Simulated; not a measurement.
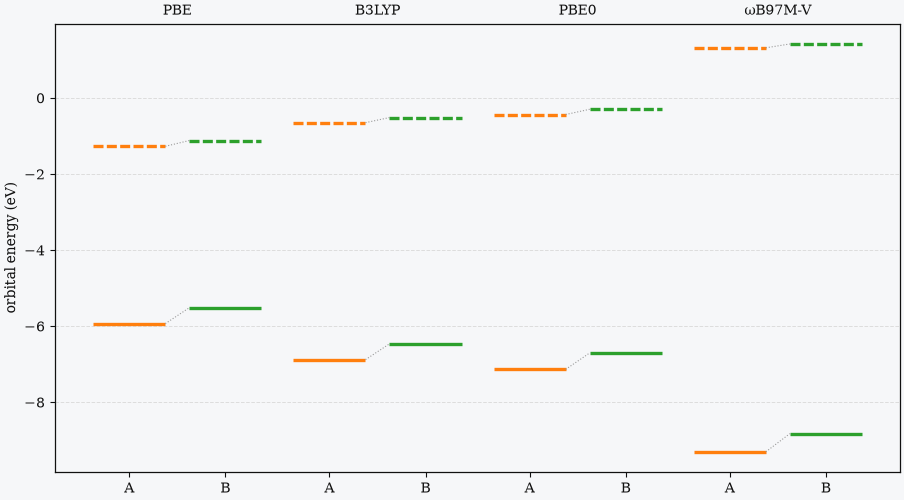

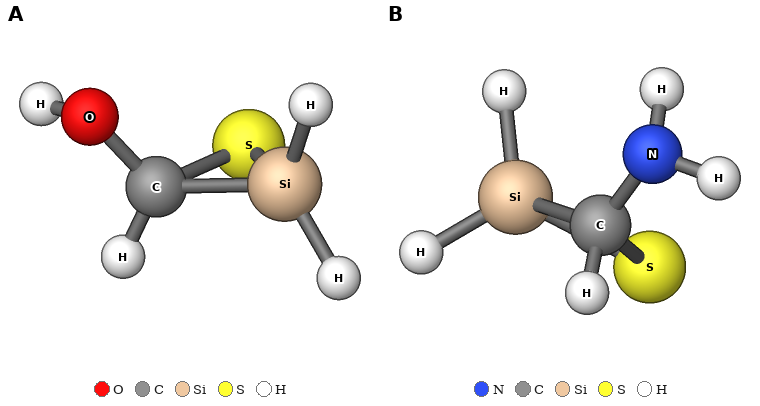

One change: A, CH₄OSSi (SMILES O[C@@H]1[SiH2]S1), becomes B, CH₅NSSi (SMILES N[C@H]1[SiH2]S1). OH on C is replaced by NH₂. HOMO (solid) and LUMO (dashed) computed in def2-TZVPP at PBE0-D4/def2-TZVP geometries, both minima by their frequencies, gas phase. Empty levels above zero depend strongly on the basis.

> What does the change do to HOMO and LUMO?

PBE: the HOMO rises by 0.42 eV, the LUMO rises by 0.15 eV, and the separation goes from 4.66 to 4.40 eV. B3LYP: the HOMO rises by 0.42 eV, the LUMO rises by 0.13 eV, and the separation goes from 6.23 to 5.95 eV. PBE0: the HOMO rises by 0.43 eV, the LUMO rises by 0.14 eV, and the separation goes from 6.70 to 6.41 eV. ωB97M-V: the HOMO rises by 0.48 eV, the LUMO rises by 0.10 eV, and the separation goes from 10.62 to 10.24 eV.

> Do the functionals agree on the effect?

They agree on the direction for both levels; the HOMO shift lies between 0.42 and 0.48 eV and the LUMO shift between 0.10 and 0.15 eV, while the separations themselves differ by up to 6.0 eV between functionals.
